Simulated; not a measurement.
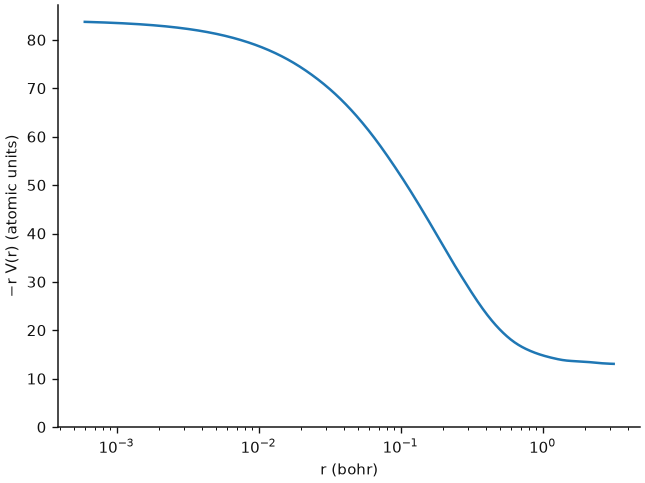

System: the polonium ion Po¹³⁺, configuration [Xe] 4f14 5d3 (high spin). Computed with the in-house radial solver: scalar-relativistic Kohn-Sham, PBE, spin-polarised, spherical densities, finite nucleus.

```
Z 84
configuration [Xe] 4f14 5d3
relativity scalar-relativistic
functional pbe,pbe
spin polarised
nucleus finite rms 5.5628 fm
c 137.035999084
```

Launched within a batch that task.json describes:
```bash
python run_ks.py task.json out
```

The plot shows the screened charge −r V(r) of the Kohn-Sham potential of spin up.

### Describe it and give its main numbers.

Close to the nucleus it reaches 83.7, near the nuclear charge 84; inside the finite nucleus, left of the plot, it would fall to zero. It falls through 48.5, midway between the nuclear and the ionic charge, at r = 0.12 bohr, and stands at 13.06 at the end of the plot (r = 3.2 bohr); the net charge is +13. The exact potential would level off one unit above the net charge.

The run behind this took 0.29 s (wall time) on one thread (processor not recorded).
